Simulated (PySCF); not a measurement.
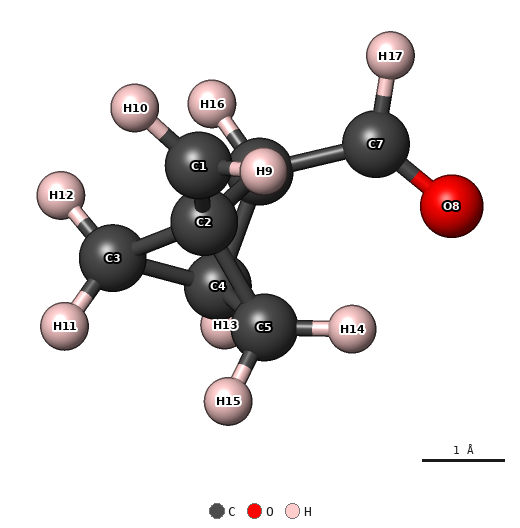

Figure 1. The structure as given in the input (ball-and-stick view, seen at a tilt; atoms are numbered from 1 in the order of the input). Bond lengths as drawn: C–C 1.41 to 1.67 Å, C–H 1.07 to 1.11 Å and C–O 1.21 Å.

Run report: C7H9O, EPR calculation

C7H9O, multiplicity 2, computed with UKS B3LYP, pcH-1 on C H O, non-relativistic, mean-field spin-orbit, GIAO (PySCF 2.14.0).

It belongs to a series of runs on one base structure; here: H removed from sp3 C.

## Output
```
UKS, coarse grid
  cycle   1  E = -347.10286336  |g| = 5.99e-01
  cycle   2  E = -346.33976248  |g| = 1.45e+00
  cycle   3  E = -347.23089442  |g| = 1.88e-01
  cycle   4  E = -347.24691004  |g| = 8.81e-02
  cycle   5  E = -347.25046943  |g| = 2.79e-02
  cycle   6  E = -347.25080890  |g| = 8.98e-03
  cycle   7  E = -347.25085669  |g| = 2.16e-03
  cycle   8  E = -347.25086070  |g| = 1.33e-03
  cycle   9  E = -347.25086111  |g| = 4.22e-04
UKS, final grid
  cycle   1  E = -347.25084988  |g| = 6.13e-04
  cycle   2  E = -347.25084956  |g| = 1.10e-03
  cycle   3  E = -347.25085006  |g| = 1.66e-04
  cycle   4  E = -347.25085008  |g| = 4.50e-05
  cycle   5  E = -347.25085008  |g| = 3.32e-05
  cycle   6  E = -347.25085008  |g| = 9.69e-06
E = -347.25085008 Eh   <S^2> = 0.7559 (exact 0.7500)
g shifts (ppm)      1          2          3
  rmc          -150       -150       -150
  gc             11         31         30
  oz_so         193        470        563
  total          55        352        444
hyperfine (MHz)  atom isotope    a_iso     a_fc   dipolar eigenvalues
    0   13C      77.99      77.99    -74.93    -73.73    148.66
    1   13C     -41.27     -41.27     -8.00      0.59      7.41
    2   13C      20.78      20.78     -2.69     -2.28      4.97
    3   13C      -8.07      -8.07     -0.84     -0.12      0.97
    4   13C      16.20      16.20     -2.27     -1.87      4.14
    5   13C      79.21      79.21    -15.21    -15.05     30.27
    6   13C      -6.11      -6.11     -1.69      0.07      1.62
    7   17O      -2.77      -2.77    -12.29      5.48      6.81
    8    1H     -57.76     -57.76    -35.63     -0.49     36.12
    9    1H     -57.64     -57.64    -35.64     -0.50     36.13
   10    1H      -1.98      -1.98     -2.93     -1.39      4.31
   11    1H      -1.91      -1.91     -2.16     -1.88      4.03
   12    1H      -2.60      -2.60     -1.62     -0.62      2.23
   13    1H      -1.82      -1.82     -2.08     -1.49      3.57
   14    1H      -2.21      -2.21     -2.74     -1.40      4.13
   15    1H     -11.80     -11.80     -8.13     -1.20      9.32
   16    1H       0.56       0.56     -2.13     -1.43      3.55
```

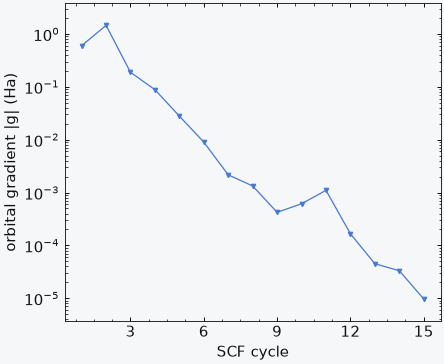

Figure 2. Convergence of the self-consistent field: orbital gradient |g| against the SCF cycle. All cycles printed in the log are drawn one after another.

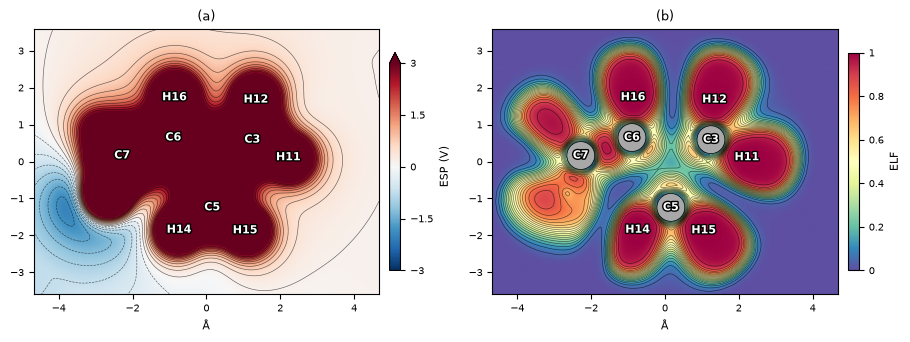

Figure 3. (a) molecular electrostatic potential; (b) ELF on the plane of atoms H14, C5 and H15. Grey discs, where drawn, cover atomic cores. The section cuts through C and H sites.

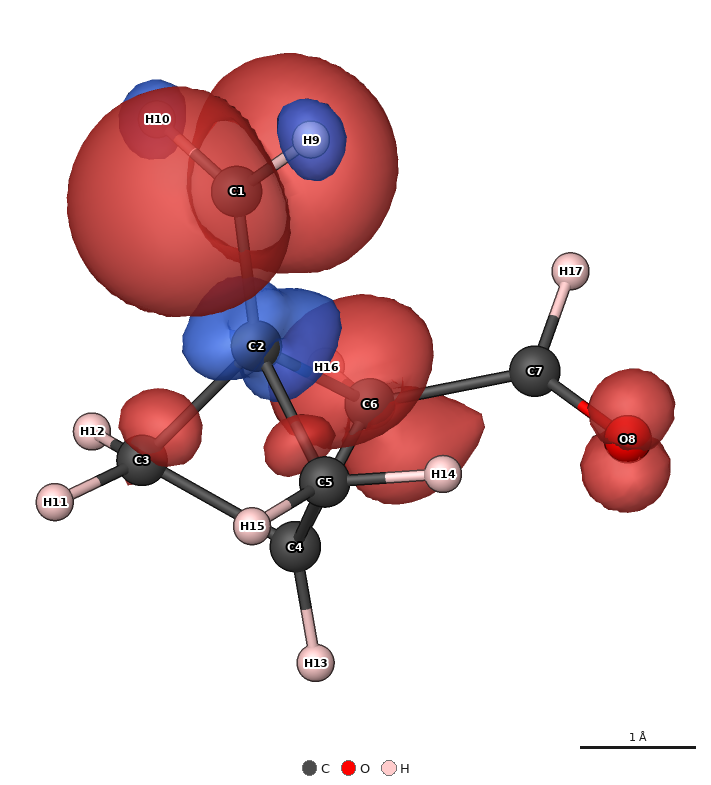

Figure 4. Isosurfaces of the spin density at +0.02 (red) and −0.02 e/Å³ (blue), seen at a tilt. The unpaired spin (1 electron) lies mostly on C1 (about 0.7) and C6 (about 0.1), in electrons by Hirshfeld's partition.

This output came from the following input.

## Input
```
{"job": {"kind": "epr", "basis": "pcH-1"}, "charge": 0, "multiplicity": 2}
C     -0.305417     1.982679     0.323555
C     -0.382272     0.626962    -0.056556
C     -0.814313    -0.008116    -1.393663
C     -0.308004    -1.192413    -0.558753
C     -1.031609    -0.576699     0.648690
C      0.942014    -0.368691    -0.223166
C      1.765052    -0.619454     0.968797
O      1.517653    -1.371587     1.880997
H     -0.333871     2.259933     1.361429
H     -0.091606     2.745920    -0.402388
H     -1.884194     0.029292    -1.586904
H     -0.250510     0.253084    -2.286920
H     -0.296639    -2.237076    -0.847537
H     -0.670878    -0.846673     1.634692
H     -2.119105    -0.590686     0.614992
H      1.560712    -0.059461    -1.065171
H      2.695987    -0.014983     0.977997
```

The first line tells a small driver script what to run in PySCF; the rest is the geometry in Å.

Launched with:
```bash
OMP_NUM_THREADS=1 python <driver script> task.json out
```

## Key numbers

```tsv
quantity	value
outcome	converged
total energy	−347.250850 hartree
⟨S²⟩	0.756
isotropic g	2.0026
hardware	1 CPU thread, shared host
wall time	96 s
peak memory	1.1 GiB
```

Hardware used: one thread of Arm Neoverse V1. The machine was shared with other jobs.
